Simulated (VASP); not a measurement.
# bismuthene: electron bands

Bismuthene; a = 4.276 Å in the plane. The bands below were calculated in VASP with the PBE functional and spin–orbit coupling (a plane-wave cutoff of 350 eV and 9 × 9 × 1 k-points). Dots are the computed points. Zero is the top of the valence band.

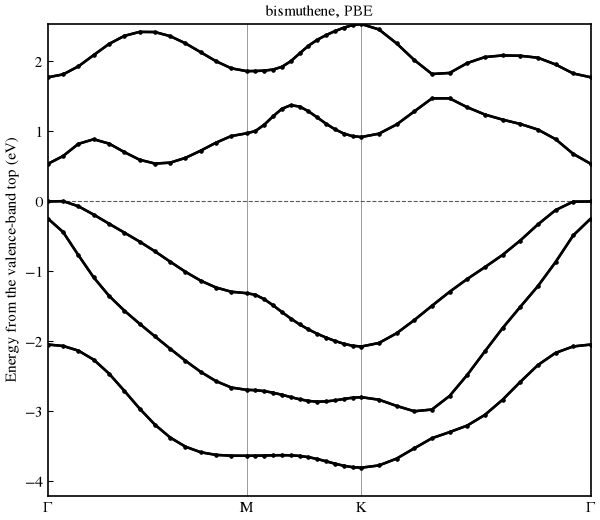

Along this path the valence-band top lies between Γ and M (about 8 % of the way from Γ) and the conduction-band bottom at Γ. The gap is 0.53 eV, only 4 meV less than the smallest vertical one. Another minimum, between M and Γ (about 46 % of the way from M), lies only 5 meV higher. The top valence bands (3 of them) reach down to −3.8 eV. Gaps from PBE tend to fall short of measured ones, often by a third or more.

Measured cost: 2.2 min on 4 MPI ranks of AMD EPYC 7R43 (Zen 3), shared host (VASP, SCF and bands, PBE+D3(BJ), spin-orbit, Bi, 2 atoms, k-mesh 9×9×1, cutoff 350 eV).
